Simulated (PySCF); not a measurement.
**C₃H₇Ge−: runs on many settings**

Which settings matter for C₃H₇Ge− (`C=[C](C)[GeH2-]`)?

Programs: PySCF 2.14.0, with density-fitted response routines of our own. Each step states its level of theory. These are calculated values for one molecule in the gas phase, unless marked as measured. Atoms count from 0, in the outputs and in this text.

**1. The molecule as given**

11 atoms, charge -1, multiplicity 1; geometry from: GFN2-xTB.

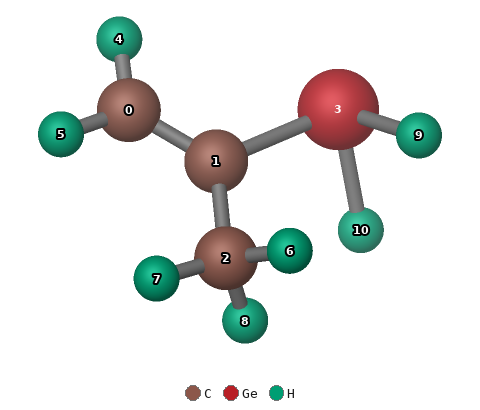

The starting geometry (carbon brown, germanium red, hydrogen teal), atoms numbered; sticks join atoms by distance.

**2. Nuclear shieldings: CAM-B3LYP/3-21G**

What the job is given:

```
{"job": {"kind": "nmr", "xc": "CAM-B3LYP", "basis": "3-21G", "pop": false}, "charge": -1, "multiplicity": 1}
C     -0.461200     1.592311    -0.225803
C      0.040222     0.374153    -0.096493
C     -0.827470    -0.735161     0.398472
Ge     1.994983    -0.012620    -0.569652
H      0.143868     2.419587    -0.578265
H     -1.498082     1.856861     0.006362
H     -0.374933    -1.169017     1.290494
H     -1.853979    -0.417751     0.636264
H     -0.866140    -1.523004    -0.354509
H      2.173839    -0.942143     0.850095
H      1.534316    -1.440546    -1.382930
```

With the program's defaults for keys left out, this is: GIAO CAM-B3LYP/3-21G NMR shielding, non-relativistic, gas phase.

Run with:

```console
OMP_NUM_THREADS=1 python probes_run.py task.json out
```

The driver reads the jobs from task.json and runs them one after another.

Log:

```text
coarse grid: 40264 points
cycle   1  E = -2184.7909217896  dE = -1.791e+00  |g| = 3.505e-01  |ddm| = 2.956e+00
cycle   2  E = -2184.8178596905  dE = -2.694e-02  |g| = 2.563e-01  |ddm| = 1.041e+00
cycle   3  E = -2184.8365278420  dE = -1.867e-02  |g| = 6.520e-02  |ddm| = 4.267e-01
cycle   4  E = -2184.8375591614  dE = -1.031e-03  |g| = 1.859e-02  |ddm| = 8.270e-02
cycle   5  E = -2184.8376504853  dE = -9.132e-05  |g| = 5.158e-03  |ddm| = 3.009e-02
cycle   6  E = -2184.8376594756  dE = -8.990e-06  |g| = 7.732e-04  |ddm| = 8.552e-03
final grid: 84272 points
cycle   7  E = -2184.8376269883  dE = -2.440e-07  |g| = 4.831e-04  |ddm| = 2.585e-03
cycle   8  E = -2184.8376270180  dE = -2.974e-08  |g| = 4.458e-04  |ddm| = 1.085e-03
cycle   9  E = -2184.8376270688  dE = -5.080e-08  |g| = 6.774e-05  |ddm| = 4.809e-04
cycle  10  E = -2184.8376270702  dE = -1.430e-09  |g| = 2.203e-05  |ddm| = 1.070e-04
cycle  11  E = -2184.8376270705  dE = -2.256e-10  |g| = 7.400e-06  |ddm| = 6.732e-05
converged SCF energy = -2184.8376270705

GIAO shielding tensors (ppm)
atom      isotropic    diamagn.    paramagn.     s11        s22        s33       span
  0 C      101.345     255.468    -154.124     13.008    137.751    153.274    140.266
  1 C       54.962     247.958    -192.996    -61.997     28.873    198.011    260.009
  2 C      173.305     249.143     -75.838    148.103    167.118    204.695     56.592
  3 Ge    2066.048    2737.314    -671.266   1851.310   2138.732   2208.102    356.792
  4 H       28.415      32.187      -3.772     25.828     26.764     32.652      6.824
  5 H       28.123      32.997      -4.874     24.793     27.536     32.038      7.245
  6 H       30.755      32.001      -1.246     26.478     31.022     34.766      8.288
  7 H       31.512      32.928      -1.416     27.600     29.415     37.522      9.922
  8 H       30.770      31.998      -1.228     26.581     30.905     34.822      8.241
  9 H       28.284      29.690      -1.406     22.895     26.447     35.511     12.617
 10 H       28.273      29.682      -1.409     22.900     26.446     35.473     12.573
```

Run time: 6.2 s. Hardware: 1 thread of Arm Neoverse V2, shared host.

Shifts follow as δ = σ(reference) − σ, with reference shieldings (ppm) from runs at the same level and on the same kind of geometry: 1H TMS 33.33, 13C TMS 208.4. The references are single molecules in the gas phase. Atoms listed in one row are averaged.

```
     atoms                           environment  σ (ppm)  δ (ppm)
        C1       fully substituted alkene carbon     55.0    153.4
        C0                  terminal =CH2 carbon    101.3    107.0
        C2                 allylic methyl carbon    173.3     35.1
        H5    hydrogen on a terminal =CH2 carbon    28.12     5.21
   H9, H10   hydrogen on a germanium bonded to C    28.28     5.05
        H4    hydrogen on a terminal =CH2 carbon    28.41     4.91
H6, H7, H8  hydrogen on an allylic methyl carbon    31.01     2.32
       Ge3            germanium bonded to C, 2 H     2066        –
```

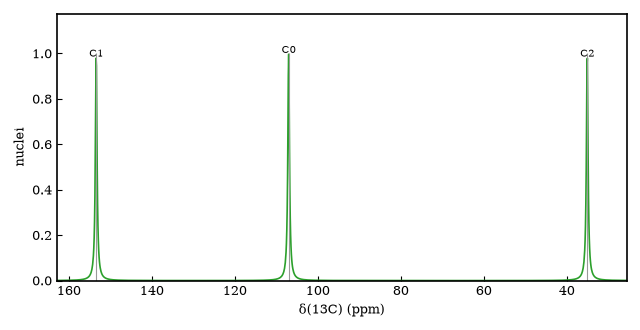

13C lines at the computed shifts, without couplings. Lines are broadened to a width of 0.47 ppm (Lorentzian).

The fields below are evaluated on a grid from the run's orbitals.

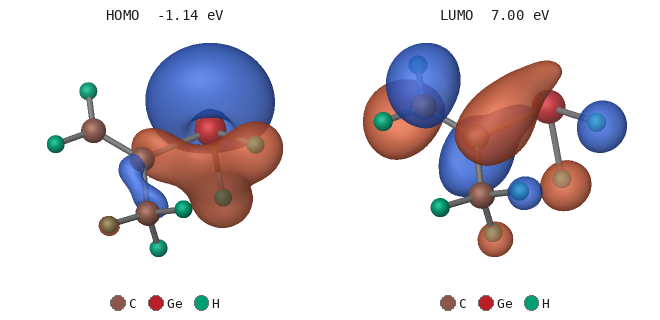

CAM-B3LYP/3-21G orbitals near the gap, drawn at the value that encloses 70 % of each; the two colours are the two signs.

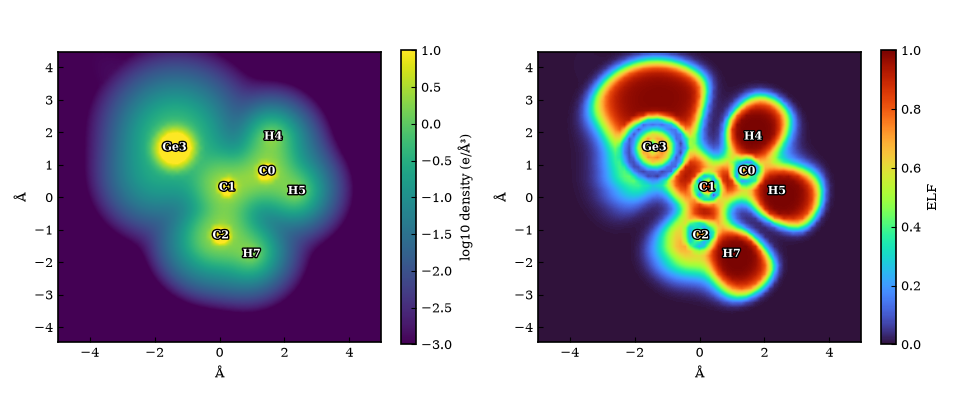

Density (left) and ELF (right) in a plane through or near 7 of the atoms.

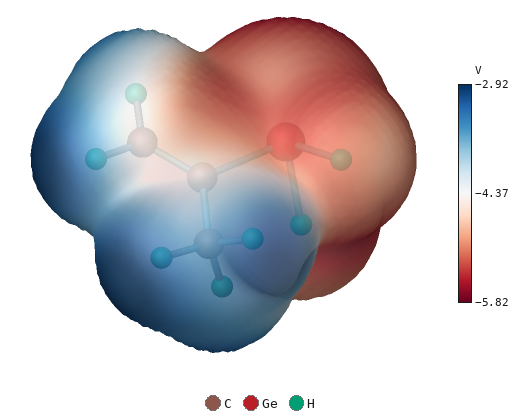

Electrostatic potential on the surface of density 0.002 e/bohr³; red is low, blue high. It runs from -5.82 V near Ge3 to -2.92 V near H7.

**3. NMR shieldings: PBE0/cc-pVTZ**

What the job is given:

```
{"job": {"kind": "nmr", "xc": "PBE0", "basis": "cc-pVTZ", "pop": true, "scf": {"max_cycle": 52}}, "charge": -1, "multiplicity": 1}
C     -0.507320     1.751542    -0.248383
C      0.044244     0.411568    -0.106142
C     -0.910217    -0.808677     0.438319
Ge     2.194481    -0.013882    -0.626617
H      0.158255     2.661546    -0.636092
H     -1.647890     2.042547     0.006998
H     -0.412426    -1.285919     1.419543
H     -2.039377    -0.459526     0.699890
H     -0.952754    -1.675304    -0.389960
H      2.391223    -1.036357     0.935105
H      1.687748    -1.584601    -1.521223
```

Level: GIAO PBE0/cc-pVTZ NMR shielding, non-relativistic, gas phase.

Log:

```text
final grid: 84272 points
cycle   1  E = -2195.0548587600  dE = -1.205e+00  |g| = 4.302e-01  |ddm| = 5.501e+00
cycle   2  E = -2195.0378675771  dE =  1.699e-02  |g| = 4.938e-01  |ddm| = 1.812e+00
cycle   3  E = -2195.0944849526  dE = -5.662e-02  |g| = 1.548e-01  |ddm| = 9.495e-01
cycle   4  E = -2195.1004529650  dE = -5.968e-03  |g| = 4.865e-02  |ddm| = 2.474e-01
cycle   5  E = -2195.1010230058  dE = -5.700e-04  |g| = 1.491e-02  |ddm| = 8.835e-02
cycle   6  E = -2195.1010928761  dE = -6.987e-05  |g| = 2.426e-03  |ddm| = 2.694e-02
cycle   7  E = -2195.1010943441  dE = -1.468e-06  |g| = 1.031e-03  |ddm| = 5.185e-03
cycle   8  E = -2195.1010946467  dE = -3.025e-07  |g| = 1.427e-04  |ddm| = 1.815e-03
cycle   9  E = -2195.1010946528  dE = -6.122e-09  |g| = 2.858e-05  |ddm| = 3.127e-04
cycle  10  E = -2195.1010946531  dE = -2.674e-10  |g| = 1.437e-05  |ddm| = 8.295e-05
converged SCF energy = -2195.1010946531

GIAO shielding tensors (ppm)
atom      isotropic    diamagn.    paramagn.     s11        s22        s33       span
  0 C       47.645     252.739    -205.094    -68.622     99.936    111.622    180.244
  1 C      -44.966     243.889    -288.855   -204.628    -62.725    132.455    337.083
  2 C      123.800     244.890    -121.090     95.926    112.983    162.490     66.564
  3 Ge    1614.238    2755.016   -1140.778   1432.605   1622.263   1787.846    355.241
  4 H       24.141      28.358      -4.217     21.637     22.509     28.277      6.640
  5 H       24.015      29.050      -5.035     20.380     23.955     27.711      7.331
  6 H       26.459      28.364      -1.904     23.752     26.942     28.683      4.931
  7 H       26.941      28.612      -1.670     24.474     25.434     30.916      6.442
  8 H       26.478      28.347      -1.869     23.844     26.842     28.747      4.903
  9 H       25.733      27.541      -1.808     21.984     24.625     30.590      8.606
 10 H       25.728      27.532      -1.805     21.990     24.627     30.566      8.576
```

It took 21 s on 1 thread of Arm Neoverse V2, shared host; peak memory 0.86 GiB.

All coordinates were scaled by 1.1, so these values belong to a distorted geometry and are kept out of the summary. Its HOMO lies at -1.07 eV, against -1.14 eV in step 2 (CAM-B3LYP/3-21G), a different level, so the two don't compare directly.

**4. Shielding tensors: B97-D/pcSseg-1**

What the job is given:

```
{"job": {"kind": "nmr", "xc": "B97-D", "basis": "pcSseg-1", "pop": false, "scf": {"guess": "random", "max_cycle": 77}}, "charge": -1, "multiplicity": 1}
C     -0.461200     1.592311    -0.225803
C      0.040222     0.374153    -0.096493
C     -0.827470    -0.735161     0.398472
Ge     1.994983    -0.012620    -0.569652
H      0.143868     2.419587    -0.578265
H     -1.498082     1.856861     0.006362
H     -0.374933    -1.169017     1.290494
H     -1.853979    -0.417751     0.636264
H     -0.866140    -1.523004    -0.354509
H      2.173839    -0.942143     0.850095
H      1.534316    -1.440546    -1.382930
```

With the program's defaults for keys left out, this is: GIAO B97-D/pcSseg-1 NMR shielding, non-relativistic, gas phase.

Log:

```text
start from random orthonormal orbitals
final grid: 84272 points
cycle   1  E = -1981.0953294409  dE = -1.423e+03  |g| = 6.275e+01  |ddm| = 2.514e+02
cycle   2  E = -1827.7398747310  dE =  1.534e+02  |g| = 2.531e+01  |ddm| = 3.344e+01
cycle   3  E = -1987.5916705606  dE = -1.599e+02  |g| = 2.521e+01  |ddm| = 3.569e+01
cycle   4  E = -2190.7410801771  dE = -2.031e+02  |g| = 6.289e+00  |ddm| = 3.271e+01
cycle   5  E = -2171.7901777500  dE =  1.895e+01  |g| = 6.565e+00  |ddm| = 2.339e+01
cycle   6  E = -2182.6571195950  dE = -1.087e+01  |g| = 5.707e+00  |ddm| = 2.586e+01
cycle   7  E = -2194.8707609245  dE = -1.221e+01  |g| = 2.306e+00  |ddm| = 2.286e+01
cycle   8  E = -2195.9063456698  dE = -1.036e+00  |g| = 1.055e+00  |ddm| = 4.999e+00
cycle   9  E = -2196.1797121285  dE = -2.734e-01  |g| = 4.772e-01  |ddm| = 1.988e+00
cycle  10  E = -2196.2053017117  dE = -2.559e-02  |g| = 3.539e-01  |ddm| = 8.132e-01
cycle  11  E = -2196.2411341544  dE = -3.583e-02  |g| = 4.843e-02  |ddm| = 4.684e-01
cycle  12  E = -2196.2419193384  dE = -7.852e-04  |g| = 1.747e-02  |ddm| = 1.240e-01
cycle  13  E = -2196.2420302314  dE = -1.109e-04  |g| = 2.664e-03  |ddm| = 3.627e-02
cycle  14  E = -2196.2420325034  dE = -2.272e-06  |g| = 6.304e-04  |ddm| = 6.512e-03
cycle  15  E = -2196.2420326253  dE = -1.219e-07  |g| = 1.774e-04  |ddm| = 1.255e-03
cycle  16  E = -2196.2420326324  dE = -7.061e-09  |g| = 6.067e-05  |ddm| = 3.671e-04
cycle  17  E = -2196.2420326335  dE = -1.144e-09  |g| = 2.452e-05  |ddm| = 1.277e-04
cycle  18  E = -2196.2420326337  dE = -1.805e-10  |g| = 5.304e-06  |ddm| = 3.534e-05
converged SCF energy = -2196.2420326337

GIAO shielding tensors (ppm)
atom      isotropic    diamagn.    paramagn.     s11        s22        s33       span
  0 C       72.329     253.347    -181.018    -17.743    114.756    119.975    137.719
  1 C        1.215     255.575    -254.359   -135.667    -30.461    169.775    305.442
  2 C      141.431     247.678    -106.247    109.772    134.495    180.026     70.254
  3 Ge    1572.154    2755.993   -1183.839   1363.234   1553.555   1799.671    436.437
  4 H       27.022      31.768      -4.745     24.450     25.293     31.324      6.874
  5 H       26.744      32.230      -5.486     23.225     26.654     30.353      7.128
  6 H       29.100      31.017      -1.917     25.245     29.728     32.328      7.082
  7 H       29.877      31.463      -1.586     26.699     27.794     35.137      8.438
  8 H       29.123      30.994      -1.872     25.370     29.604     32.394      7.023
  9 H       27.623      28.746      -1.123     22.787     26.018     34.063     11.275
 10 H       27.616      28.739      -1.123     22.801     26.023     34.024     11.222
```

It took 13 s on 1 thread of Arm Neoverse V2, shared host; peak memory 0.64 GiB.

Despite a poor start guess, the SCF converged in 18 cycles.

In short: σ C1 1.2, C0 72.3, C2 141.4, Ge3 1572, H5 26.74, H4 27.02 ppm.

(Part 1 of 2 ends here.)
